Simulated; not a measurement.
# H3MgNS: ladder of basis sets, by script

How does the energy of H3MgNS converge with the basis? Aim: a ladder of basis sets, for H3MgNS, run from a script. SMILES: [NH2][Mg][SH].

Program: an electronic-structure code, driven from Python. The levels of theory stand in the script. These are calculated values, not measurements.

### 1 Starting point

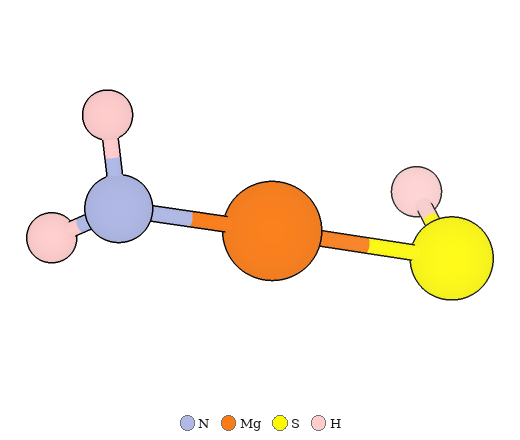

The starting structure, viewed from a chosen angle; nitrogen light blue, magnesium orange, sulfur yellow, hydrogen pink.

No structure file is read: the coordinates are typed or built in the script.

### 2 The script

The input, h3mgns_basis.py:

```python
# -*- coding: utf-8 -*-
"""How the energy of H3MgNS converges with the basis."""

import warnings

import dft as az

GEOMETRY = """
N    -1.38880    0.25000   -1.06060
Mg   -0.11190    0.04000    0.50930
S     1.41470   -0.25070    2.34800
H    -0.95510    1.04060   -1.69570
H    -1.42520   -0.60340   -1.63460
H     2.50830   -0.54050    1.48740
"""

warnings.simplefilter("ignore", az.DeckWarning)

system = az.Crystal.molecule()
for line in GEOMETRY.strip().splitlines():
    symbol, *xyz = line.split()
    system = system.atom(symbol, [float(v) for v in xyz])

model = system.calculation().functional("pbe0")

energies = {}
for basis in ["STO-3G", "6-31G", "6-31G*", "def2-SVP", "def2-SVPD", "def2-TZVP", "def2-TZVPP"]:
    r = model.basis(gaussian=basis).run().report
    size = r["n_frozen"] + r["n_occupied"][0] + r["n_virtual"][0]
    energies[basis] = (r["reference_energy_ev"] / 27.211386246, r["free_energy_ev"] / 27.211386246)
    print(f"{basis:14s} {size:4d} orbitals  reference {energies[basis][0]:14.6f} Ha  total {energies[basis][1]:14.6f} Ha")

last = energies["def2-TZVPP"][1]
for basis, (_, total) in energies.items():
    print(f"{basis:14s} lies {27.211386 * (total - last):9.4f} eV above def2-TZVPP")
```

### 3 What the engine is handed

The engine receives this input (first run):

```yaml
crystal:
  periodic: [false, false, false]
  atoms:
    - { symbol: "N", position_ang: [-1.3888, 0.25, -1.0606] }
    - { symbol: Mg, position_ang: [-0.1119, 0.04, 0.5093] }
    - { symbol: S, position_ang: [1.4147, -0.2507, 2.348] }
    - { symbol: H, position_ang: [-0.9551, 1.0406, -1.6957] }
    - { symbol: H, position_ang: [-1.4252, -0.6034, -1.6346] }
    - { symbol: H, position_ang: [2.5083, -0.5405, 1.4874] }
basis:
  gaussian:
    orbitals: STO-3G
hamiltonian:
  xc: pbe0
```

### 4 Running it

Command:

```sh
$ python h3mgns_basis.py
```

The log of the run:

```text
STO-3G           26 orbitals  reference    -646.878225 Ha  total    -646.878225 Ha
6-31G            41 orbitals  reference    -654.474966 Ha  total    -654.474966 Ha
6-31G*           59 orbitals  reference    -654.518323 Ha  total    -654.518323 Ha
def2-SVP         65 orbitals  reference    -654.322231 Ha  total    -654.322231 Ha
def2-SVPD        92 orbitals  reference    -654.338207 Ha  total    -654.338207 Ha
def2-TZVP       118 orbitals  reference    -654.597180 Ha  total    -654.597180 Ha
def2-TZVPP      147 orbitals  reference    -654.599585 Ha  total    -654.599585 Ha
STO-3G         lies  210.1089 eV above def2-TZVPP
6-31G          lies    3.3910 eV above def2-TZVPP
6-31G*         lies    2.2112 eV above def2-TZVPP
def2-SVP       lies    7.5472 eV above def2-TZVPP
def2-SVPD      lies    7.1124 eV above def2-TZVPP
def2-TZVP      lies    0.0654 eV above def2-TZVPP
def2-TZVPP     lies    0.0000 eV above def2-TZVPP
```

It took 13 s on 1 thread of Arm Neoverse V1, shared host; peak memory 0.3 GiB.

### 5 What changed from run to run

The engine's inputs for some of the other runs:

Run 2, against run 1:

```diff
@@ -12 +12 @@
-    orbitals: STO-3G
+    orbitals: "6-31G"
```

Run 5, against run 1:

```diff
@@ -12 +12 @@
-    orbitals: STO-3G
+    orbitals: def2-SVPD
```

Run 7, against run 1:

```diff
@@ -12 +12 @@
-    orbitals: STO-3G
+    orbitals: def2-TZVPP
```

### 6 The engine's runs

From the records of these 7 runs:

```
run       basis  energy (eV)  SCF cycles  CPU time (s)
  1      STO-3G  -17602.4532          15          0.71
  2       6-31G  -17809.1711          16           1.3
  3      6-31G*  -17810.3509          17           1.5
  4    def2-SVP  -17805.0149          17           1.6
  5   def2-SVPD  -17805.4497          15           1.9
  6   def2-TZVP  -17812.4967          16           2.3
  7  def2-TZVPP  -17812.5621          17             3
```

### 7 Outcome

```
                           quantity                                                value
                      runs compared                                                    7
change of the total from set to set  -206.718, -1.180, +5.336, -0.435, -7.047, -0.065 eV
```

**Reading.** Against STO-3G: 6-31G -7596.7 mHa, 6-31G* -7640.1 mHa, def2-SVP -7444.0 mHa, def2-SVPD -7460.0 mHa, def2-TZVP -7719.0 mHa and def2-TZVPP -7721.4 mHa. The last step alone is -2.40 mHa (these two sets differ little on atoms other than hydrogen). From the first set to the last the time grows from 0.7 to 3.0 s. Notes:
- The drop along the ladder measures the basis error, and is no property of the molecule.
- The geometry is a force-field or estimated start, not a minimum of this method, and the last set is no limit. Much of the fall in a total is atomic energy, which cancels in bond and reaction energies.
- Totals across families of basis sets mostly measure their core functions.
